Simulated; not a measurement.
# CH3BCl2···HCl: what the fields show

Input

```
crystal:
  periodic: [false, false, false]
  atoms:
    - {symbol: B, position_ang: [-0.786567, -0.466459, 0.131310]}
    - {symbol: C, position_ang: [-0.684978, 1.038518, -0.215415]}
    - {symbol: Cl, position_ang: [-0.391074, -1.691990, -1.075097]}
    - {symbol: Cl, position_ang: [-1.241624, -1.030554, 1.718248]}
    - {symbol: H, position_ang: [2.087519, -1.415895, -0.175150]}
    - {symbol: Cl, position_ang: [2.871474, -0.672195, 0.516302]}
    - {symbol: H, position_ang: [-0.957116, 1.243397, -1.252411]}
    - {symbol: H, position_ang: [0.369112, 1.326422, -0.105304]}
    - {symbol: H, position_ang: [-1.266647, 1.668756, 0.457516]}
basis:
  gaussian: {orbitals: def2-TZVPP}
hamiltonian: {xc: pbe0, dispersion: d4}
output: {orbitals: {seedname: orbitals}}
```

Command:

```sh
dft run in.yaml --threads 4 --pin off --events-out ev --progress --plain --max-ram 9574MiB
```

The reactant side of a reaction path; geometry: PBE0-D4/def2-TZVP.

These are results of an electronic-structure code, RKS PBE0-D4/def2-TZVPP, not measurements.

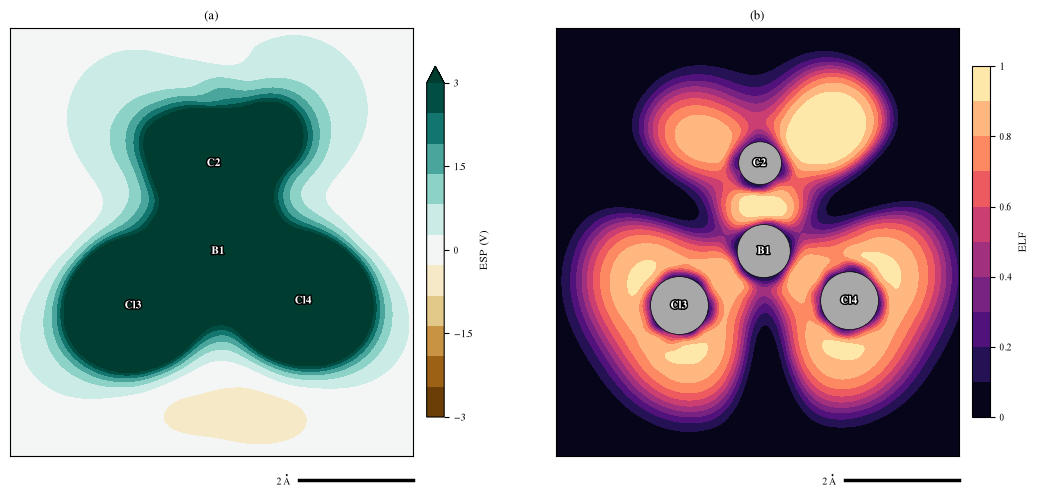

Figure 1. (a) molecular electrostatic potential; (b) ELF on the plane of atoms C2, B1 and Cl3. Grey discs cover the atomic cores in the ELF map.

**Read the bonding off the picture.**

- The plane passes through B, C and Cl nuclei.
- C–B (1.55 Å): the ELF peaks at about 1 between the atoms, as expected for localised, covalent bonding.
- B–Cl (1.74 Å): the ELF peaks at about 0.90 between the atoms, as expected for a polar covalent bond.
- The ELF also peaks beside Cl3 and Cl4, away from the bonds: lone-pair regions.
- Outside the dense part of the complex the potential is most negative (−0.4 V) near Cl4.

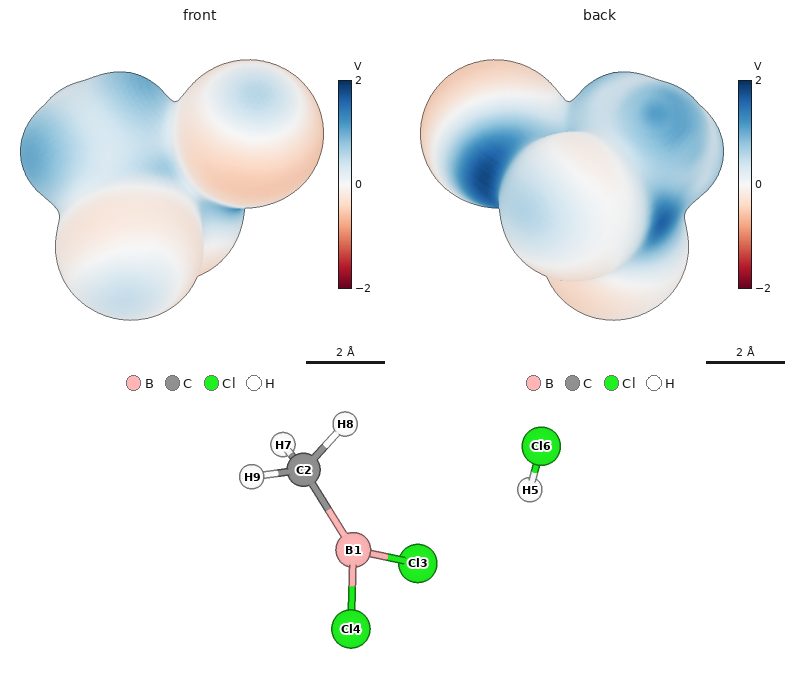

Figure 2. The electrostatic potential painted on the density surface at 0.002 e/bohr³, seen from the front and from behind; the colour scale runs from red (negative) to blue (positive). The bare structure is drawn below in the same view.

**Which sites attract a positive test charge, and which a negative one?**

A positive charge is drawn to the negative regions and a negative charge to the positive ones. The most negative region (about −0.5 V) lies over Cl6, the most positive (about +1.7 V) over H5. Cl4 shows a σ-hole: about +0.4 V at the tip opposite its bond, against about −0.2 V on its flanks. Cl6 shows a σ-hole: about +0.5 V at the tip opposite its bond, against about −0.2 V on its flanks.

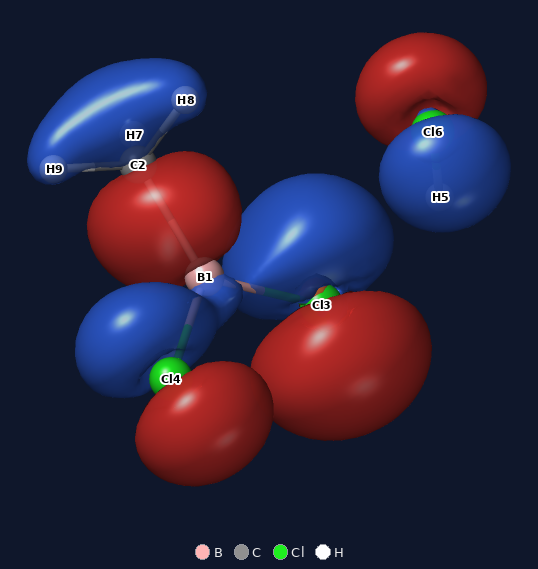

Figure 3. The HOMO−1 at ±0.1 Å⁻³ᐟ² (blue and red are the two phases), seen at a tilt.

**What is the character of this orbital?**

It lies mainly on Cl3 (about 45 %), Cl4 (about 15 %), C2 (about 15 %), Cl6 (about 10 %) and B1 (about 10 %); largely a combination of lone pairs on Cl3, Cl4 and Cl6. Its energy is −9.30 eV.

The PBE0-D4/def2-TZVPP run behind this (9 atoms in its input) took 2.2 s (wall time) on 4 threads of Intel Xeon Platinum 8488C. The host was shared with other jobs. The program was a development build.
